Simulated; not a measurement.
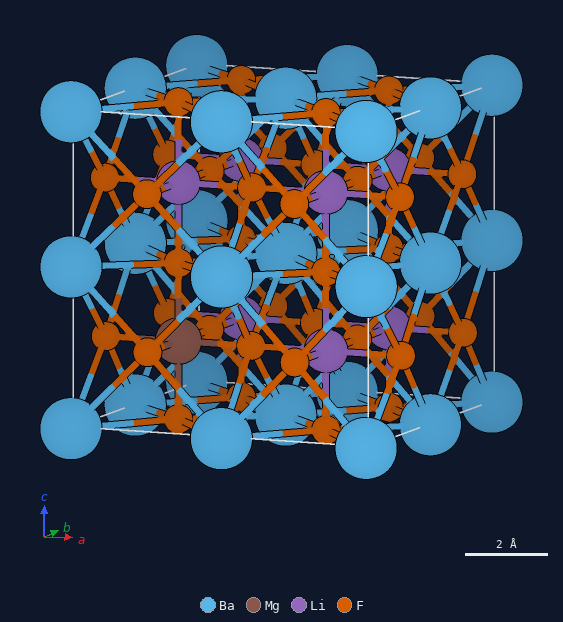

**Figure 1.** The structure (ball-and-stick view of the cell of the calculation, seen slightly off an axis).

Run report: Ba$_{8}$MgLi$_{7}$F$_{24}$, single-point calculation (part 1 of 2)

The run: single-point calculation of Ba$_{8}$MgLi$_{7}$F$_{24}$ (defect cell, 40 atoms in the cell). Method and program: DFT, HSE06, PAW, plane waves (unnamed code).

## The program's output
```
Pseudopotentials: kind: paw
Functional definition: HSE06
  parameter a = 0.25
  parameter omega = 0.11/bohr
  exchange = pbe_x - a*pbe_x_sr(omega) + a*exact_x_sr(omega)
  correlation = pbe_c
Crystal: 40 atoms, lattice volume = 496.259 Å³
Basis set: ecut = 420 eV, 9771 PW (Γ), exchange–correlation on 108×108×108 points (8 copies of the dense FFT grid, shifted against one another)
Bands: 181, of which v1, the nominal top of the filled ones, is band 140 counted from 1 (139 counted from 0)
Symmetry: 1 space group operations
k-points: 1
Non-local potential: Ba, projectors of the file, l = 0: 3, l = 1: 2, l = 2: 2, l = 3: 2
Non-local potential: Mg, projectors of the file, l = 0: 3, l = 1: 2, l = 2: 1
Non-local potential: Li, projectors of the file, l = 0: 3, l = 1: 2, l = 2: 1
Non-local potential: F, projectors of the file, l = 0: 2, l = 1: 2, l = 2: 1
PAW form: soft (Blöchl's): semilocal exchange-correlation on the pseudo side does not see the compensation charge
PAW frozen core: Ba, regenerated for the run's functional, and the local potential with it (the file was generated under x = pbe(κ = 0.804, μ = 0.2195149727645171), c = pbe(β = 0.06672455060314922))
PAW frozen core: Mg, regenerated for the run's functional, and the local potential with it (the file was generated under x = pbe(κ = 0.804, μ = 0.2195149727645171), c = pbe(β = 0.06672455060314922))
PAW frozen core: F, regenerated for the run's functional, and the local potential with it (the file was generated under x = pbe(κ = 0.804, μ = 0.2195149727645171), c = pbe(β = 0.06672455060314922))
PAW one-centre angular grid: Ba, 194 points (default); XC on 64 Gauss nodes
PAW one-centre angular grid: Mg, 110 points (default); XC on 96 Gauss nodes
PAW one-centre angular grid: Li, 110 points (default); XC on 96 Gauss nodes
PAW one-centre angular grid: F, 110 points (default); XC on 64 Gauss nodes
Initial density: superposition of atomic densities (chi_scale 0.1, normalization cell, long waves kept (reshape's long-wave potential 0.07 eV rms))
Starting moments: Σ|m| = 1.001 μB on 7 of 40 sites
Initial wavefunctions: pseudopotential atomic-orbital guess
Functional: x = pbe(κ = 0.804, μ = 0.2195149727645171), c = pbe(β = 0.06672455060314922), warm-up for x = pbe(κ = 0.804, μ = 0.2195149727645171) + 0.25 (exact − pbe) at short range (hse, ω = 0.20786987370883472 Å⁻¹), c = pbe(β = 0.06672455060314922); HSE06 as pw.x's `hse` composes it (authors' and Libxc's form: `xc: wpbeh`)
iter 1 solved again at ethr=2.80e-2 eV; its pass at ethr=1.00e-1 eV (dr2=7.80e1 eV) is discarded
SCF iter   1: F=—  HF=-70446.393552 eV  |F-HF|=—  |Δ(HF+E_count)|=         —  Δρ=6.79e-2 (↑6.79e-2 ↓6.46e-2)  dr2=7.87e1  dr2_m=1.64e-1  M=0.203 μB ∫|m|=0.301 μB  β_m=0.30  ethr=2.80e-2  ⟨swp⟩=3.0  Hψ=2076  notcnv=0
preconditioner: auto → none  [insulator: Δε(μ)=4.421 eV  Ē_g=14.079 eV  σ=0.010 eV  W_gap=0.65  n_scr=122 (ndim 8)  ℏωp=25.9 eV  f_vac=0.000  D(μ)=73.13/eV (n_scr^D=1188)]
iter 2 solved again at ethr=1.75e-3 eV; its pass at ethr=2.80e-2 eV (dr2=4.87e0 eV) is discarded
SCF iter   2: F=—  HF=-70423.974237 eV  |F-HF|=—  |Δ(HF+E_count)|=    2.24e1  Δρ=1.75e-2 (↑1.50e-2 ↓1.75e-2)  dr2=4.79e0  dr2_m=9.17e-2  M=0.444 μB ∫|m|=0.496 μB  β_m=0.30  ethr=1.75e-3  ⟨swp⟩=7.5  Hψ=1909  notcnv=0  defer=7
SCF iter   3: F=—  HF=-70423.173886 eV  |F-HF|=—  |Δ(HF+E_count)|=   8.00e-1  Δρ=1.08e-2 (↑9.11e-3 ↓1.08e-2)  dr2=1.49e0  dr2_m=5.24e-2  M=0.871 μB ∫|m|=0.901 μB  β_m=0.30  ethr=1.72e-3  ⟨swp⟩=5.0  Hψ=881  notcnv=0  defer=12
SCF iter   4: F=—  HF=-70423.284508 eV  |F-HF|=—  |Δ(HF+E_count)|=   1.11e-1  Δρ=3.93e-3 (↑3.62e-3 ↓3.93e-3)  dr2=7.29e-2  dr2_m=3.01e-2  M=0.996 μB ∫|m|=1.017 μB  β_m=0.30  ethr=5.35e-4  ⟨swp⟩=8.5  Hψ=1096  notcnv=0  defer=7
SCF iter   5: F=—  HF=-70423.380249 eV  |F-HF|=—  |Δ(HF+E_count)|=   9.57e-2  Δρ=2.23e-3 (↑2.23e-3 ↓1.88e-3)  dr2=5.43e-3  dr2_m=1.65e-2  M=1.000 μB ∫|m|=1.016 μB  β_m=0.30  ethr=2.61e-5  ⟨swp⟩=8.5  Hψ=1223  notcnv=0  defer=4
SCF iter   6: F=—  HF=-70423.394762 eV  |F-HF|=—  |Δ(HF+E_count)|=   1.45e-2  Δρ=1.47e-3 (↑1.47e-3 ↓1.40e-3)  dr2=4.38e-4  dr2_m=9.10e-3  M=1.000 μB ∫|m|=1.016 μB  β_m=0.30  ethr=1.95e-6  ⟨swp⟩=8.0  Hψ=1138  notcnv=0  defer=2
Mixer restart at iter 6: flushing history
spin-set hold released at iteration 6 (site moments contracting): the magnetisation degrees of freedom join the quasi-Newton model from the next iteration; the mixer history was flushed
SCF iter   7: F=—  HF=-70423.399529 eV  |F-HF|=—  |Δ(HF+E_count)|=   4.77e-3  Δρ=1.08e-3 (↑1.08e-3 ↓1.04e-3)  dr2=2.40e-4  dr2_m=5.03e-3  M=1.000 μB ∫|m|=1.017 μB  β_m=0.65  ethr=1.57e-7  ⟨swp⟩=5.0  Hψ=968  notcnv=0  defer=2
SCF iter   8: F=—  HF=-70423.405522 eV  |F-HF|=—  |Δ(HF+E_count)|=   5.99e-3  Δρ=2.33e-4 (↑2.33e-4 ↓7.16e-5)  dr2=3.22e-4  dr2_m=7.36e-5  M=1.000 μB ∫|m|=1.033 μB  β_m=0.82  ethr=8.60e-8  ⟨swp⟩=6.0  Hψ=1384  notcnv=0  defer=2
SCF iter   9: F=—  HF=-70423.405860 eV  |F-HF|=—  |Δ(HF+E_count)|=   3.38e-4  Δρ=2.84e-4 (↑2.84e-4 ↓1.26e-4)  dr2=6.52e-4  dr2_m=1.05e-4  M=1.000 μB ∫|m|=1.036 μB  β_m=0.91  ethr=8.60e-8  ⟨swp⟩=5.0  Hψ=993  notcnv=0  defer=2
SCF iter  10: F=—  HF=-70423.406711 eV  |F-HF|=—  |Δ(HF+E_count)|=   8.51e-4  Δρ=3.99e-4 (↑3.99e-4 ↓6.25e-5)  dr2=1.12e-3  dr2_m=2.23e-4  M=1.000 μB ∫|m|=1.039 μB  β_m=0.96  ethr=8.60e-8  ⟨swp⟩=6.0  Hψ=1120  notcnv=0  defer=2
SCF iter  11: F=—  HF=-70423.407716 eV  |F-HF|=—  |Δ(HF+E_count)|=   1.01e-3  Δρ=4.63e-4 (↑4.63e-4 ↓8.79e-5)  dr2=1.47e-3  dr2_m=3.04e-4  M=1.000 μB ∫|m|=1.042 μB  β_m=0.32  ethr=8.60e-8  ⟨swp⟩=7.0  Hψ=1000  notcnv=0  defer=2
SCF iter  12: F=—  HF=-70423.406323 eV  |F-HF|=—  |Δ(HF+E_count)|=   1.39e-3  Δρ=3.71e-4 (↑3.71e-4 ↓1.39e-4)  dr2=1.00e-3  dr2_m=2.22e-4  M=1.000 μB ∫|m|=1.036 μB  β_m=0.90  ethr=8.60e-8  ⟨swp⟩=6.0  Hψ=1136  notcnv=0  defer=2
SCF iter  13: F=—  HF=-70423.406078 eV  |F-HF|=—  |Δ(HF+E_count)|=   2.45e-4  Δρ=4.05e-4 (↑4.05e-4 ↓3.32e-5)  dr2=1.47e-3  dr2_m=1.92e-4  M=1.000 μB ∫|m|=1.037 μB  β_m=0.95  ethr=8.60e-8  ⟨swp⟩=5.5  Hψ=879  notcnv=0  defer=3
SCF iter  14: F=—  HF=-70423.405677 eV  |F-HF|=—  |Δ(HF+E_count)|=   4.01e-4  Δρ=2.99e-4 (↑2.99e-4 ↓2.31e-5)  dr2=8.09e-4  dr2_m=1.03e-4  M=1.000 μB ∫|m|=1.036 μB  β_m=0.98  ethr=8.60e-8  ⟨swp⟩=7.5  Hψ=835  notcnv=0  defer=2
SCF iter  15: F=—  HF=-70423.405498 eV  |F-HF|=—  |Δ(HF+E_count)|=   1.79e-4  Δρ=2.28e-4 (↑2.28e-4 ↓2.17e-5)  dr2=4.69e-4  dr2_m=6.02e-5  M=1.000 μB ∫|m|=1.036 μB  β_m=0.49  ethr=8.60e-8  ⟨swp⟩=6.0  Hψ=732  notcnv=0  defer=2
SCF iter  16: F=—  HF=-70423.405310 eV  |F-HF|=—  |Δ(HF+E_count)|=   1.87e-4  Δρ=9.39e-5 (↑9.39e-5 ↓2.58e-5)  dr2=6.66e-5  dr2_m=1.27e-5  M=1.000 μB ∫|m|=1.035 μB  β_m=0.99  ethr=8.60e-8  ⟨swp⟩=8.0  Hψ=843  notcnv=0  defer=2
SCF iter  17: F=—  HF=-70423.405326 eV  |F-HF|=—  |Δ(HF+E_count)|=   1.53e-5  Δρ=1.09e-4 (↑1.09e-4 ↓1.33e-5)  dr2=9.69e-5  dr2_m=1.49e-5  M=1.000 μB ∫|m|=1.036 μB  β_m=1.00  ethr=2.39e-8  ⟨swp⟩=6.0  Hψ=1130  notcnv=0  defer=2
SCF iter  18: F=—  HF=-70423.405321 eV  |F-HF|=—  |Δ(HF+E_count)|=   4.10e-6  Δρ=9.42e-5 (↑9.42e-5 ↓1.55e-5)  dr2=6.67e-5  dr2_m=1.19e-5  M=1.000 μB ∫|m|=1.035 μB  β_m=1.00  ethr=2.39e-8  ⟨swp⟩=5.0  Hψ=863  notcnv=0  defer=2
Initial density: handed on by an earlier stage of this run
Starting moments: Σ|m| = 1.001 μB on 7 of 40 sites; this step starts from the density that it was given
Initial wavefunctions: those handed on with the density
Functional: x = pbe(κ = 0.804, μ = 0.2195149727645171) + 0.25 (exact − pbe) at short range (hse, ω = 0.20786987370883472 Å⁻¹), c = pbe(β = 0.06672455060314922); HSE06 as pw.x's `hse` composes it (authors' and Libxc's form: `xc: wpbeh`)
Exchange kernel: α = 0.2500, screened, ω = 0.2079 Å⁻¹, Wigner–Seitz truncation, v(0) = 771.9244 eV·Å³, q-mesh 1×1×1, nearest image of the exchange supercell L = 7.92 Å, pair-density grid 40×40×40, without the augmentation charges, whose exchange is taken in its separable form (sized by the pseudopotential files, 54×54×54 at the most)
Frozen-core exchange: fock
eigensolver tolerance schedule calibrated: the retry pair's looser diagonalisation under-reported the residual by θ = 0.45 (0.15/decade); ethr = c·dr2/N_el runs at the constant in force after the calibration composes with the one it found (an armed cap, an earlier calibration), c = 4.7e-2
preconditioner: auto → Kerker (q_TF=auto, 2.479 Å⁻¹)  [metal: Δε(μ)=0.012 eV  Ē_g=15.158 eV  σ=0.010 eV  W_gap=0.30  n_scr=122 (ndim 8)  ℏωp=23.2 eV  f_vac=0.000  D(μ)=45.49/eV (n_scr^D=586)]
spin=Collinear: Kerker preconditioning applied to the charge; magnetization (m = ρ↑ − ρ↓) channel mixes plain (no charge-response kernel on spin).
hybrid outer 1: dexx = +9.594e-2 eV, tail = 4.25e-1 eV
preconditioner: auto → none  [insulator: Δε(μ)=0.240 eV  Ē_g=15.023 eV  σ=0.010 eV  W_gap=1.00  n_scr=122 (ndim 8)  ℏωp=23.2 eV  f_vac=0.000  D(μ)=0.00/eV (n_scr^D=0)]
hybrid outer 2: dexx = +2.267e-2 eV, tail = 2.31e-2 eV, first dr2_mag = 1.33e-3 eV (risen), Δε = 1.21e-1 eV (about 3.84e-2 eV left of the loop's levels), ΔF = 1.12e-2 eV/Å (tail 3.13e0)
preconditioner: auto → none  [insulator: Δε(μ)=0.436 eV  Ē_g=15.013 eV  σ=0.010 eV  W_gap=1.00  n_scr=122 (ndim 8)  ℏωp=23.2 eV  f_vac=0.000  D(μ)=0.00/eV (n_scr^D=0)]
Mixer restart at iter 10: flushing history
Mixer restart at iter 32: flushing history
hybrid outer 3: dexx = +1.338e-2 eV, tail = 5.54e-3 eV, Δε = 1.09e-1 eV (about 4.93e-2 eV left of the loop's levels), ΔF = 9.20e-3 eV/Å (tail 3.72e0)
preconditioner: auto → none  [insulator: Δε(μ)=0.451 eV  Ē_g=15.011 eV  σ=0.010 eV  W_gap=1.00  n_scr=122 (ndim 8)  ℏωp=23.2 eV  f_vac=0.000  D(μ)=0.00/eV (n_scr^D=0)]
Mixer restart at iter 8: flushing history
Mixer restart at iter 20: flushing history
hybrid outer 4: dexx = +1.728e-2 eV, tail = 2.42e-4 eV, Δε = 6.02e-3 eV (about 3.95e-3 eV left of the loop's levels), ΔF = 1.48e-2 eV/Å (tail 6.35e-1)
preconditioner: auto → none  [insulator: Δε(μ)=0.452 eV  Ē_g=15.013 eV  σ=0.010 eV  W_gap=1.00  n_scr=122 (ndim 8)  ℏωp=23.2 eV  f_vac=0.000  D(μ)=0.00/eV (n_scr^D=0)]
Mixer restart at iter 6: flushing history
Mixer restart at iter 21: flushing history
Mixer restart at iter 30: flushing history
hybrid outer 5: dexx = +9.333e-3 eV, tail = 5.33e-4 eV, Δε = 6.22e-3 eV (about 2.36e-3 eV left of the loop's levels), ΔF = 8.86e-3 eV/Å (tail 2.57e-1)
preconditioner: auto → none  [insulator: Δε(μ)=0.453 eV  Ē_g=15.013 eV  σ=0.010 eV  W_gap=1.00  n_scr=122 (ndim 8)  ℏωp=23.2 eV  f_vac=0.000  D(μ)=0.00/eV (n_scr^D=0)]
hybrid outer 6: dexx = +4.822e-3 eV, tail = 1.09e-4 eV, magnetization grown 1.1693 times (not accepted), Δε = 6.81e-3 eV (about 5.64e-3 eV left of the loop's levels), ΔF = 5.67e-3 eV/Å (tail 1.36e-1)
SCF iter   5: F=—  HF=-70460.120775 eV  |F-HF|=—  |Δ(HF+E_count)|=  4.37e-11  Δρ=2.36e-8 (↑2.36e-8 ↓1.33e-8)  dr2=6.84e-12  dr2_m=6.02e-13  M=1.000 μB ∫|m|=1.089 μB  β_m=0.89  ethr=5.19e-12 (applied; sched 1.00e-12)  ⟨swp⟩=6.0  Hψ=651  notcnv=0
SCF iter   6: F=—  HF=-70460.120775 eV  |F-HF|=—  |Δ(HF+E_count)|=  2.91e-11  Δρ=2.35e-8 (↑2.35e-8 ↓1.56e-8)  dr2=5.29e-12  dr2_m=3.53e-13  M=1.000 μB ∫|m|=1.089 μB  β_m=0.95  ethr=5.20e-12 (applied; sched 1.00e-12)  ⟨swp⟩=5.5  Hψ=649  notcnv=0
SCF iter   7: F=—  HF=-70460.120775 eV  |F-HF|=—  |Δ(HF+E_count)|=  2.91e-11  Δρ=2.90e-8 (↑2.90e-8 ↓2.32e-8)  dr2=6.63e-12  dr2_m=8.79e-13  M=1.000 μB ∫|m|=1.089 μB  β_m=0.97  ethr=5.19e-12 (applied; sched 1.00e-12)  ⟨swp⟩=6.5  Hψ=652  notcnv=0
SCF iter   8: F=—  HF=-70460.120775 eV  |F-HF|=—  |Δ(HF+E_count)|=  4.37e-11  Δρ=2.97e-8 (↑2.97e-8 ↓2.90e-8)  dr2=8.62e-12  dr2_m=9.15e-13  M=1.000 μB ∫|m|=1.089 μB  β_m=0.93  ethr=5.19e-12 (applied; sched 1.00e-12)  ⟨swp⟩=5.0  Hψ=648  notcnv=0
SCF iter   9: F=—  HF=-70460.120775 eV  |F-HF|=—  |Δ(HF+E_count)|=    0.00e0  Δρ=1.49e-8 (↑1.38e-8 ↓1.49e-8)  dr2=3.04e-12  dr2_m=4.28e-13  M=1.000 μB ∫|m|=1.089 μB  β_m=0.96  ethr=5.19e-12 (applied; sched 1.00e-12)  ⟨swp⟩=5.0  Hψ=648  notcnv=0
SCF iter  10: F=—  HF=-70460.120775 eV  |F-HF|=—  |Δ(HF+E_count)|=    0.00e0  Δρ=1.13e-8 (↑1.13e-8 ↓9.18e-9)  dr2=2.81e-12  dr2_m=1.47e-13  M=1.000 μB ∫|m|=1.089 μB  β_m=0.98  ethr=5.19e-12 (applied; sched 1.00e-12)  ⟨swp⟩=5.0  Hψ=648  notcnv=0
SCF iter  11: F=—  HF=-70460.120775 eV  |F-HF|=—  |Δ(HF+E_count)|=    0.00e0  Δρ=9.09e-9 (↑9.09e-9 ↓5.97e-9)  dr2=2.21e-12  dr2_m=7.67e-14  M=1.000 μB ∫|m|=1.089 μB  β_m=0.99  ethr=5.20e-12 (applied; sched 1.00e-12)  ⟨swp⟩=5.5  Hψ=649  notcnv=0
SCF iter  12: F=—  HF=-70460.120775 eV  |F-HF|=—  |Δ(HF+E_count)|=  2.91e-11  Δρ=7.63e-9 (↑7.63e-9 ↓3.98e-9)  dr2=1.60e-12  dr2_m=1.04e-13  M=1.000 μB ∫|m|=1.089 μB  β_m=1.00  ethr=5.17e-12 (applied; sched 1.00e-12)  ⟨swp⟩=4.5  Hψ=647  notcnv=0
SCF iter  13: F=—  HF=-70460.120775 eV  |F-HF|=—  |Δ(HF+E_count)|=  2.91e-11  Δρ=8.67e-9 (↑8.67e-9 ↓4.94e-9)  dr2=1.60e-12  dr2_m=1.51e-13  M=1.000 μB ∫|m|=1.089 μB  β_m=1.00  ethr=5.08e-12 (applied; sched 1.00e-12)  ⟨swp⟩=2.0  Hψ=641  notcnv=0
SCF iter  14: F=-70460.120775 eV  HF=-70460.120775 eV  |F-HF|=1.46e-11  |Δ(HF+E_count)|=  7.28e-11  Δρ=2.24e-8 (↑1.94e-8 ↓2.24e-8)  dr2=9.32e-12  dr2_m=5.54e-13  M=1.000 μB ∫|m|=1.089 μB  β_m=0.68  ethr=5.17e-12 (applied; sched 1.00e-12)  ⟨swp⟩=4.5  Hψ=647  notcnv=0  recentre
SCF iter  15: F=-70460.120775 eV  HF=-70460.120775 eV  |F-HF|=1.46e-11  |Δ(HF+E_count)|=  1.46e-11  Δρ=1.46e-8 (↑1.33e-8 ↓1.46e-8)  dr2=5.43e-12  dr2_m=2.22e-13  M=1.000 μB ∫|m|=1.089 μB  β_m=0.84  ethr=5.08e-12 (applied; sched 1.00e-12)  ⟨swp⟩=2.0  Hψ=641  notcnv=0
SCF iter  16: F=-70460.120775 eV  HF=-70460.120775 eV  |F-HF|=0.00e0  |Δ(HF+E_count)|=    0.00e0  Δρ=1.84e-8 (↑1.33e-8 ↓1.84e-8)  dr2=2.72e-12  dr2_m=2.40e-13  M=1.000 μB ∫|m|=1.089 μB  ethr=5.08e-12 (applied; sched 1.00e-12)  ⟨swp⟩=2.0  Hψ=641  notcnv=0
SCF 8 converged in 16 iterations: F = -70460.120775 eV  dr2 = 2.72e-12
  Residual-converged pass: ⟨swp⟩=4.0  Hψ=985  notcnv=0  max |occ|·‖R‖ = 7.0e-9 eV (tolerance 1.0e-8 eV)  dr2=4.45e-12  dr2_m=2.84e-13  dr2_onsite=5.42e-13  max |Δocc| = 9.2e-21
  greatest PAW one-centre occupation: 1.000 electrons in one spin orbital (limit 2), on the Mg atom at site 8 (counted from 0), in its partial waves of l = 0
hybrid outer 7: dexx = +4.350e-9 eV, tail = 3.25e-8 eV, Δε = 7.79e-6 eV (about 3.22e-5 eV left of the loop's levels), ΔF = 1.32e-5 eV/Å (tail 1.38e-3)
```

Timing: the HSE06 single point behind this (40 atoms in its input) took 11 min of wall time on 8 threads of AMD EPYC 7R13. Launch command: `dft run in.yaml --threads 8 --pin off --max-ram 13300MiB --runs-dir r --events-out ev --progress --plain`. The host was shared, and the unnamed code was a development build.
